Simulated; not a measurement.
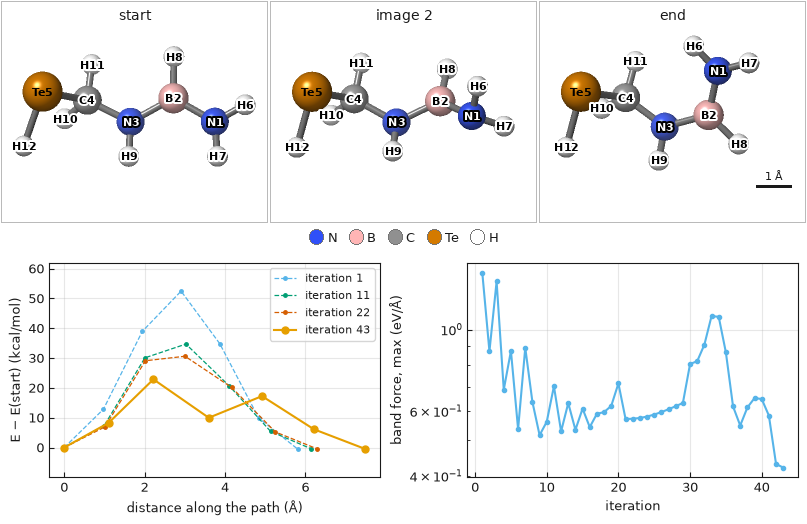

NEB run on CH₇BN₂Te. Images are numbered from 0 (start) to 6 (end). The plot follows the band through its iterations. Style: ball-and-stick. Shown at a tilt.

Theory: RKS r2SCANh-D4/def2-SVP.

Input file:
```yaml
crystal:
  periodic: [false, false, false]
  atoms:
    - { symbol: "N", position_ang: [-2.299074, 0.635894, -0.025929] }
    - { symbol: B, position_ang: [-1.167901, -0.091719, 0.383495] }
    - { symbol: "N", position_ang: [0.020171, -0.159076, -0.399139] }
    - { symbol: C, position_ang: [1.222337, -0.778252, 5.3e-05] }
    - { symbol: Te, position_ang: [2.798021, 0.551235, 0.884609] }
    - { symbol: H, position_ang: [-3.1442, 0.659625, 0.523018] }
    - { symbol: H, position_ang: [-2.354555, 1.18041, -0.875108] }
    - { symbol: H, position_ang: [-1.198764, -0.702107, 1.426651] }
    - { symbol: H, position_ang: [0.099606, 0.398176, -1.242397] }
    - { symbol: H, position_ang: [1.749766, -1.280594, -0.820495] }
    - { symbol: H, position_ang: [1.039143, -1.502106, 0.80201] }
    - { symbol: H, position_ang: [3.312249, 1.033214, -0.622967] }
basis:
  gaussian: { orbitals: def2-SVP }
hamiltonian:
  xc: r2scanh
  dispersion: d4
neb:
  order_check: false
  images: 5
  f_tol: 0.05
  max_iterations: 43
  initial_path: idpp
  optimiser: fire
  climbing: true
  final_atoms:
    - { symbol: "N", position_ang: [-1.76524048, 0.42107765, 0.65130435] }
    - { symbol: B, position_ang: [-1.23951889, 0.12586271, -0.61752517] }
    - { symbol: "N", position_ang: [0.06417283, -0.43009585, -0.7911032] }
    - { symbol: C, position_ang: [0.9845286, -0.73683043, 0.22807839] }
    - { symbol: Te, position_ang: [2.23247323, 0.96374034, 1.01764997] }
    - { symbol: H, position_ang: [-1.23693199, 0.3898751, 1.51151713] }
    - { symbol: H, position_ang: [-2.68687365, 0.81450499, 0.76305065] }
    - { symbol: H, position_ang: [-1.90743889, 0.32299637, -1.6039658] }
    - { symbol: H, position_ang: [0.43680322, -0.48053289, -1.7294858] }
    - { symbol: H, position_ang: [1.72258901, -1.48559669, -0.07952868] }
    - { symbol: H, position_ang: [0.4856765, -1.09796566, 1.13739387] }
    - { symbol: H, position_ang: [2.9865595, 1.13766437, -0.45358471] }
```

Launched with:
```bash
dft run input.yaml --threads 2 --pin off --max-ram 3072MiB --backend cpu --events-out ev --progress --plain --runs-dir out
```

Q: Did the band converge, and can the barrier be trusted?

A: The result isn't final. The band hadn't converged when the run stopped after 43 iterations. The largest component of the band force went from 1.4 to 0.42 eV/Å. The barrier read from it is provisional: over the last two iterations the highest image moved from 24.9 kcal/mol to 22.9 kcal/mol. The first iteration put the highest image at 52.4 kcal/mol. The highest point, image 2, lies 22.9 kcal/mol above the start and 23.3 kcal/mol above the end; the end is at −0.5 kcal/mol relative to the start. The profile has 2 maxima (images 2, 4) with a dip at image 3 (+10.0 kcal/mol), which on an unconverged band is provisional.

The run took 18 min on 2 threads of Arm Neoverse V2 (shared host), peak memory 0.32 GiB.
